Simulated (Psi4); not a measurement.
# Run report: CH₃AlO, single-point calculation

- system: CH₃AlO, SMILES [CH3][Al]=[O]
- method: CISD/3-21G, RHF, DKH2 (Psi4 1.11)

The geometry comes from this level: PBE0-D4/def2-TZVP.

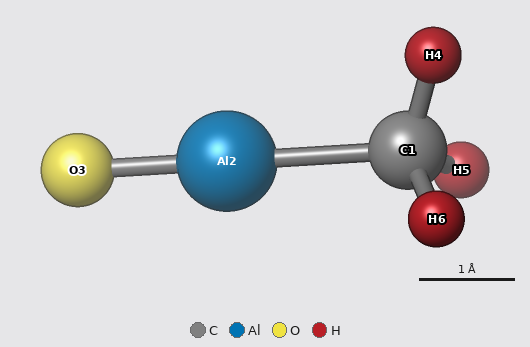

*The structure (ball-and-stick view, seen at a tilt; atoms are numbered from 1 in the order of the input). Sticks mark near contacts.*

### Input (run.py)
```python
import psi4

psi4.set_memory('1600 MB')
psi4.set_num_threads(1)
psi4.core.set_output_file('psi4.out', False)

mol = psi4.geometry("""
0 1
C     -0.412500     0.498200    -0.315400
Al     0.696700    -0.841400     0.532500
O      1.611700    -1.946300     1.232100
H      0.065200     1.479100    -0.263900
H     -1.383600     0.560900     0.180800
H     -0.577400     0.249400    -1.366100
""")

psi4.set_options({
    'basis': '3-21G',
    'reference': 'rhf',
    'scf_type': 'pk',
    'num_roots': 2,
    'calc_s_squared': True,
    'ints_tolerance': 1e-14,
    'relativistic': 'dkh',
    'dkh_order': 2,
})

energy_value = psi4.energy('cisd', molecule=mol)
print(f'cisd energy: {energy_value:.10f} Eh')
```

Machine: 1 thread of AMD EPYC (Zen 3), 24 GiB of memory available, shared host.

Command:
```bash
python run.py
```

### What the program printed
```
Relativistic analytic gradients are not implemented yet, re-routing to finite differences.

   => Loading Basis Set <=

    Name: 3-21G
    Role: ORBITAL
    Keyword: BASIS

         ---------------------------------------------------------
                                   SCF
                              RHF Reference
                        1 Threads,   1525 MiB Core
         ---------------------------------------------------------

  ==> Geometry <==

    Molecular point group: c1
    Full point group: C1

    Geometry (in Angstrom), charge = 0, multiplicity = 1:

       Center              X                  Y                   Z               Mass
    ------------   -----------------  -----------------  -----------------  -----------------
         C           -1.062783685352     1.283501906255    -0.812463779301    12.000000000000
         AL           0.046416314648    -0.056098093745     0.035436220699    26.981538530000
         O            0.961416314648    -1.160998093745     0.735036220699    15.994914619570
         H           -0.585083685352     2.264401906255    -0.760963779301     1.007825032230
         H           -2.033883685352     1.346201906255    -0.316263779301     1.007825032230
         H           -1.227683685352     1.034701906255    -1.863163779301     1.007825032230

  Running in c1 symmetry.

  Rotational constants: A =      5.32716  B =      0.16349  C =      0.16349 [cm^-1]
  Rotational constants: A = 159704.10692  B =   4901.19186  C =   4901.18982 [MHz]
  Nuclear repulsion =   83.909553177892164

  Charge       = 0
  Multiplicity = 1
  Electrons    = 30
  Nalpha       = 15
  Nbeta        = 15

  ==> Algorithm <==

  SCF Algorithm Type is PK.
  DIIS enabled.
  MOM disabled.
  Fractional occupation disabled.
  Guess Type is SAD.
  Energy threshold   = 1.00e-08
  Density threshold  = 1.00e-08
  Integral threshold = 1.00e-14

  ==> Primary Basis <==

  Basis Set: 3-21G
    Blend: 3-21G
    Number of shells: 23
    Number of basis functions: 37
    Number of Cartesian functions: 37
    Spherical Harmonics?: false
    Max angular momentum: 1

   => Loading Basis Set <=

    Name: (3-21G AUX)
    Role: DECON
    Keyword: BASIS_RELATIVISTIC

  ==> Integral Setup <==

  Using in-core PK algorithm.
   Calculation information:
      Number of atoms:                   6
      Number of AO shells:              23
      Number of primitives:             42
      Number of atomic orbitals:        37
      Number of basis functions:        37

      Integral cutoff                 1.00e-14
      Number of threads:                 1

  Performing in-core PK
  Using 494912 doubles for integral storage.
  We computed 33829 shell quartets total.
  Whereas there are 38226 unique shell quartets.

  ==> DiskJK: Disk-Based J/K Matrices <==

    J tasked:                  Yes
    K tasked:                  Yes
    wK tasked:                  No
    Memory [MiB]:             1144
    Schwarz Cutoff:          1E-14

    Computing 2-order Douglas-Kroll-Hess integrals.
    Adding Douglas-Kroll-Hess corrections to the potential integrals.
  Minimum eigenvalue in the overlap matrix is 3.0671725917E-02.
  Reciprocal condition number of the overlap matrix is 7.0544790475E-03.
    Using symmetric orthogonalization.

  ==> Pre-Iterations <==

  SCF Guess: Superposition of Atomic Densities via on-the-fly atomic UHF (no occupation information).

   -------------------------
    Irrep   Nso     Nmo
   -------------------------
     A         37      37
   -------------------------
    Total      37      37
   -------------------------

  ==> Iterations <==

                        Total Energy        Delta E     RMS |[F,P]|

   @RHF iter SAD:  -353.60130939435021   -3.53601e+02   0.00000e+00
   @RHF iter   1:  -354.58378575161169   -9.82476e-01   1.91960e-02 DIIS/ADIIS
   @RHF iter   2:  -354.39289132614493    1.90894e-01   2.71939e-02 DIIS/ADIIS
   @RHF iter   3:  -354.83412675555257   -4.41235e-01   2.01001e-03 DIIS/ADIIS
   @RHF iter   4:  -354.83737626523930   -3.24951e-03   6.62793e-04 DIIS/ADIIS
   @RHF iter   5:  -354.83769604448634   -3.19779e-04   1.82879e-04 DIIS/ADIIS
   @RHF iter   6:  -354.83772841601080   -3.23715e-05   2.38905e-05 DIIS
   @RHF iter   7:  -354.83772966910465   -1.25309e-06   6.48913e-06 DIIS
   @RHF iter   8:  -354.83772979942529   -1.30321e-07   2.63171e-06 DIIS
   @RHF iter   9:  -354.83772983311081   -3.36855e-08   7.38293e-07 DIIS
   @RHF iter  10:  -354.83772983501228   -1.90147e-09   1.28364e-07 DIIS
   @RHF iter  11:  -354.83772983505258   -4.03020e-11   2.08079e-08 DIIS
   @RHF iter  12:  -354.83772983505378   -1.19371e-12   2.63727e-09 DIIS
  Energy and wave function converged.

  ==> Post-Iterations <==

    Orbital Energies [Eh]
    ---------------------

    Doubly Occupied:

       1A    -58.186474     2A    -20.372898     3A    -11.193273
       4A     -4.893365     5A     -3.178215     6A     -3.178136
       7A     -3.178136     8A     -1.154070     9A     -0.966577
      10A     -0.586298    11A     -0.586268    12A     -0.510676
      13A     -0.414734    14A     -0.374496    15A     -0.374495

    Virtual:

      16A      0.065710    17A      0.105594    18A      0.105595
      19A      0.229537    20A      0.284283    21A      0.284296
      22A      0.363301    23A      0.404436    24A      0.404447
      25A      0.416683    26A      0.728804    27A      0.947911
      28A      0.947924    29A      1.036760    30A      1.311367
      31A      1.311421    32A      1.370162    33A      1.935423
      34A      1.935424    35A      1.958346    36A      2.131065
      37A      3.259118

    Final Occupation by Irrep:
              A
    DOCC [    15 ]
    NA   [    15 ]
    NB   [    15 ]

  @RHF Final Energy:  -354.83772983505378

   => Energetics <=

    Nuclear Repulsion Energy =             83.9095531778921639
    One-Electron Energy =                -659.1983463863657562
    Two-Electron Energy =                 220.4510633734198848
    Total Energy =                       -354.8377298350537785

Computation Completed

Properties will be evaluated at   0.000000,   0.000000,   0.000000 [a0]

Properties computed using the SCF density matrix

 Multipole Moments:

 ------------------------------------------------------------------------------------
     Multipole            Electronic (a.u.)      Nuclear  (a.u.)        Total (a.u.)
 ------------------------------------------------------------------------------------

 L = 1.  Multiply by 2.5417464519 to convert [e a0] to [Debye]
 Dipole X            :          2.3883864           -3.6445458           -1.2561593
 Dipole Y            :         -2.8844817            4.4012802            1.5167985
 Dipole Z            :          1.8254100           -2.7858595           -0.9604495
 Magnitude           :                                                    2.1911360

 ------------------------------------------------------------------------------------

	total time  =          0 seconds =       0.00 minutes
   => Loading Basis Set <=

    Name: (3-21G AUX)
    Role: DECON
    Keyword: BASIS_RELATIVISTIC

 MINTS: Wrapper to libmints.

   Calculation information:
      Number of threads:                 1
      Number of atoms:                   6
      Number of AO shells:              23
      Number of SO shells:              23
      Number of primitives:             42
      Number of atomic orbitals:        37
      Number of basis functions:        37

      Number of irreps:                  1
      Integral cutoff                 1.00e-14
      Number of functions per irrep: [  37 ]

 OEINTS: Overlap, kinetic, potential, dipole, and quadrupole integrals
         stored in file 35.

      Computing two-electron integrals...done
      Computed 223527 non-zero two-electron integrals.
        Stored in file 33.

        ==> Transform all two-electron integrals <==

	Presorting SO-basis two-electron integrals.
	Sorting File: SO Ints (nn|nn) nbuckets = 1
	Constructing frozen core operators
	Starting first half-transformation.
	Sorting half-transformed integrals.
	First half integral transformation complete.
	Starting second half-transformation.
	Two-electron integral transformation complete.

	total time  =          1 seconds =       0.02 minutes

        **********************************************************
        *                                                        *
        *                   CCSD Integral Sort                   *
        *                                                        *
        **********************************************************

        CC integral sort will use                      3.66 mb

        Number of (ab|cd) temporary files:                2
        Number of (ab|ci) temporary files:                3
        Starting temporary file number:                 270

        Initial sort........done.

        Sort (IJ|KL)........done.
        Sort (IJ|KA) 1/2....done.
        Sort (IJ|KA) 2/2....done.
        Sort (IA|JB)........done.
        Sort (IJ|AB)........done.
        Sort (IA|BC) 1/3....done.
        Sort (IA|BC) 2/3....done.
        Sort (IA|BC) 3/3....done.
        Sort (AB|CD) 1/2....done.
        Sort (AB|CD) 2/2....done.

	total time  =          0 seconds =       0.00 minutes

        *******************************************************
        *                                                     *
        *                        CISD                         *
        *      Singles Doubles Configuration Interaction      *
        *                                                     *
        *                                                     *
        *******************************************************

  ==> Input parameters <==

        Freeze core orbitals?                  no
        Use frozen natural orbitals?           no
        r_convergence:                  1.000e-07
        e_convergence:                  1.000e-06
        Number of DIIS vectors:                 8
        Number of frozen core orbitals:         0
        Number of active occupied orbitals:    15
        Number of active virtual orbitals:     22
        Number of frozen virtual orbitals:      0

  ==> Memory <==

        available memory =                           1525.88 mb
        minimum memory requirements for QCISD =         2.51 mb
        (T) algorithm:                                  2.36 mb (low-memory)
        memory requirements for QCISD(T) =              2.36 mb

  ==> Define tiling <==

        v(ab,cd) diagrams will be evaluated in   1 blocks.
        v(ab,ci) diagrams will be evaluated in   1 blocks over ov2.
        v(ab,ci) diagrams will be evaluated in   1 blocks over ov.

  Allocate cpu memory (     3.73 mb).....done.
  Initialize cpu memory..................done.

  Begin CISD iterations

   Iter  DIIS          Energy       d(Energy)          |d(T)|     time
      0   0 1   -0.2905975815   -0.2905975815    0.3089626256        0
      1   1 1   -0.2385255856    0.0520719959    0.1276117877        0
      2   2 1   -0.2595135793   -0.0209879937    0.0713605574        0
      3   3 1   -0.2653306558   -0.0058170765    0.0089981592        0
      4   4 1   -0.2655969600   -0.0002663042    0.0032792500        0
      5   5 1   -0.2656378124   -0.0000408524    0.0008333196        0
      6   6 1   -0.2656396011   -0.0000017887    0.0002500436        0
      7   7 1   -0.2656397760   -0.0000001749    0.0000635933        0
      8   8 1   -0.2656397884   -0.0000000124    0.0000173584        0
      9   8 2   -0.2656397893   -0.0000000009    0.0000061534        0
     10   8 3   -0.2656397894   -0.0000000001    0.0000021786        0
     11   8 4   -0.2656397894   -0.0000000000    0.0000008261        0
     12   8 5   -0.2656397894   -0.0000000000    0.0000002701        0
     13   8 6   -0.2656397894   -0.0000000000    0.0000001214        0
     14   8 7   -0.2656397894   -0.0000000000    0.0000000320        0

  CISD iterations converged!

  CISD variational energy:      -0.265639789443
  CISD transition energy:       -0.265639789511

        OS SCS-MP2 correlation energy:          -0.261099701377
        SS SCS-MP2 correlation energy:          -0.024338165661
        SCS-MP2 correlation energy:             -0.285437867038
      * SCS-MP2 total energy:                 -355.123167702092

        OS MP2 correlation energy:              -0.217583084481
        SS MP2 correlation energy:              -0.073014496984
        MP2 correlation energy:                 -0.290597581465
      * MP2 total energy:                     -355.128327416519

        OS CISD correlation energy:             -0.213042581751
        SS CISD correlation energy:             -0.052597207759
        CISD correlation energy:                -0.265639789443
      * CISD total energy:                    -355.103369624497

  Total time for CISD iterations:       0.35 s (user)
                                        0.17 s (system)
                                           0 s (total)

  Time per iteration:                   0.02 s (user)
                                        0.01 s (system)
                                        0.00 s (total)

	total time  =          0 seconds =       0.00 minutes
```

### Standard output
```
cisd energy: -355.1033696245 Eh
```

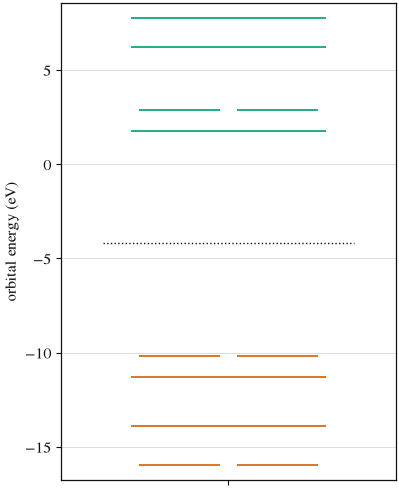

*Orbital energies near the frontier (SCF reference); the dotted line parts filled from empty levels, and levels within 0.02 eV of each other stand side by side.*

Highest filled −10.19 eV, lowest empty 1.79 eV, 11.98 eV apart.

### Key numbers

| quantity | value |
| --- | --- |
| outcome | converged |
| total energy | −355.103370 hartree |
| SCF energy | −354.837730 hartree |
| MP2 energy | −355.128327 hartree |
| correlation energy | −0.265640 hartree |
| basis functions | 37 |
| HOMO of the SCF reference | −10.19 eV |
| LUMO of the SCF reference | 1.79 eV |
| wall time | 3 s |
| peak memory | 0.19 GiB |

### Notes

Settings chosen away from the usual ones: ints_tolerance set to 1e-14.
